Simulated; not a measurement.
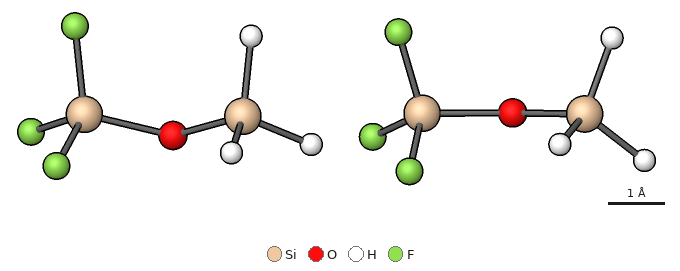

Two geometries of Si2H3OF3, drawn at one scale. One is the start of a relaxation, the other its converged end. A ball-and-stick model, seen at a tilt.

Theory: RKS PBE-D4/STO-3G. (no spin polarisation; force threshold 0.02 eV/Å; at most 40 steps)

Q: Which one is relaxed?

A: The left one is the relaxed one. The run prepares the start of a later molecular dynamics calculation, from a guessed geometry. The O atom moves most after the best rigid fit: 0.41 Å. By element the largest moves are O 0.41 Å, H 0.38 Å, F 0.32 Å, Si 0.05 Å. Among the contacts that change: F–Si 1.589 → 1.646 Å, O–Si 1.680 → 1.719 Å, H–Si 1.460 → 1.456 Å. Bond angles that change, for instance: Si–O–Si 125.0° → 116.5°, O–Si–H 109.5° → 105.8°, O–Si–F 109.5° → 105.9°. Among other motions, groups turn about O–Si by about 35°, O–Si by about 20°. Over 8 geometry steps the energy falls by 0.247 eV. The largest force component goes from 2.1 to 0.01 eV/Å.

Limits of the set-up: STO-3G is a minimal basis, so the numbers are rough.

The PBE-D4/STO-3G relaxation behind this (9 atoms in its input) took 20 s on one thread of Arm Neoverse V2, with a peak memory of 0.13 GiB. Launch command: `dft run input.yaml --threads 1 --pin off --max-ram 2048MiB --backend cpu --events-out ev --progress --plain --runs-dir out`. The host was shared, and the program was a development build.
